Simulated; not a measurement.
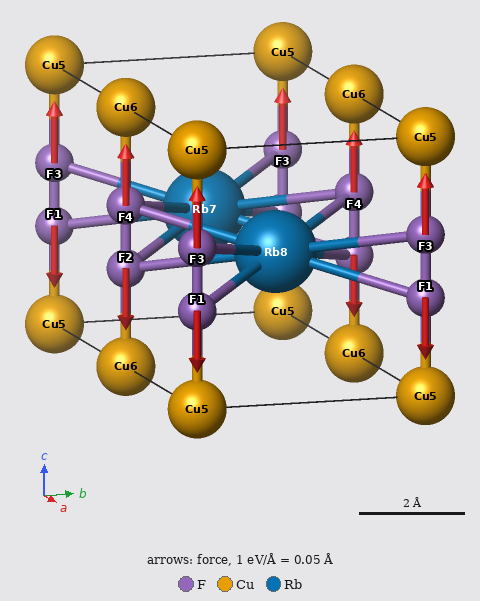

Starting geometry of crystalline RbCuF₂ (a generated structure, set up in P4/mmm) with the computed forces as red arrows. The picture is a ball-and-stick view of the cell of the calculation, seen slightly off an axis.

The start is a swapped structure.

Computed with DFT, PAW plane waves, PBEsol+U.

Input
```yaml
crystal:
  lattice:
    - [9.13527729, 0.0, 0.0]
    - [0.0, 4.56763864, 0.0]
    - [0.0, 0.0, 5.03533734]
  atoms:
    - { symbol: F, position: [0.0, 0.0, 0.378], spin: 0.0 }
    - { symbol: F, position: [0.5, 0.0, 0.378], spin: 0.0 }
    - { symbol: F, position: [0.0, 0.0, 0.622], spin: 0.0 }
    - { symbol: F, position: [0.5, 0.0, 0.622], spin: 0.0 }
    - { symbol: Cu, position: [0.0, 0.0, 0.0], spin: 1.0 }
    - { symbol: Cu, position: [0.5, 0.0, 0.0], spin: 1.0 }
    - { symbol: Rb, position: [0.25, 0.5, 0.5], spin: 0.0 }
    - { symbol: Rb, position: [0.75, 0.5, 0.5], spin: 0.0 }
kpoints:
  mp_grid: { grid: [3, 5, 5], shift: [0, 0, 0] }
magnetization:
  spin_polarized: true
scf:
  occupations: { method: fermi_dirac }
  lower_state_search: "off"
hamiltonian:
  pseudopotentials: { kind: paw }
  xc: pbesol
  hubbard:
    projectors: all-electron-ortho-atomic
    sites: [{ species: Cu, l: d, u_eff: 1.93 }]
basis:
  ecutwfc: 420
  fft_grid_basis: typed
relax:
  max_steps: 60
  cell: { p_target: 0.0 }
output:
  forces: true
  stress: true
  eigenvalues: true
  bader: true
  populations: true
  elf: true
  write_potential: true
  volumetric_format: npy
  dos:
    e_range: [-12, 8]
    de: 0.05
    projected: { site_lists: { Cu: [Cu], F: [F], Rb: [Rb] } }
checkpoint:
  read: saved_state
```

Command:
```bash
dft run input.yaml --threads 2 --pin off --max-ram 4096MiB --backend cpu --events-out ev --progress --plain --runs-dir out
```

> Is this structure relaxed? If not, where do the atoms go?

It isn't relaxed: the largest force vector, on F atoms, is 24.12 eV/Å. The atoms end up moving mostly along the starting forces (cosine between the two patterns 1.00). Over 14 accepted moves (17 points after the start) the energy falls by 2703 meV per atom. Largest force component: 24 eV/Å at the start, 0.0014 eV/Å at the end. Pressure: 18.89 GPa at the start and 0.02 GPa at the end. The SCF was repeated 3 times at an unchanged geometry on a basis and grid sized afresh for the cell, which shifted the energy by 26.3 meV per atom at most. The largest moves relative to the cell, 0.62 Å, are those of F1, F2, F3 and F4. F2 goes along −c. Cu and Rb stay in place. The volume changes by −25.4 %, with a 9.135 → 6.994 Å (−23.4 %), b 4.568 → 3.497 Å (−23.4 %), c 5.035 → 6.404 Å (+27.2 %). Near-neighbour distances that change, for instance: F1–F3 1.229 → 2.810 Å, Rb7–Rb7 4.568 → 3.497 Å, F1–Rb7 3.288 → 2.844 Å, F1–Cu5 1.903 → 1.797 Å. Among the angles between lasting bonds that change: Rb7–F4–Rb8 158.5° → 120.8°, Cu6–F4–Rb7 100.8° → 119.6°, Rb7–F4–Rb7 88.0° → 75.9°. The space group stays P4/mmm (No. 123). The program noted that the starting moments weren't kept. The run took 9.4 min on 2 threads of Arm Neoverse N1, with other jobs on the host, peak memory 0.74 GiB.
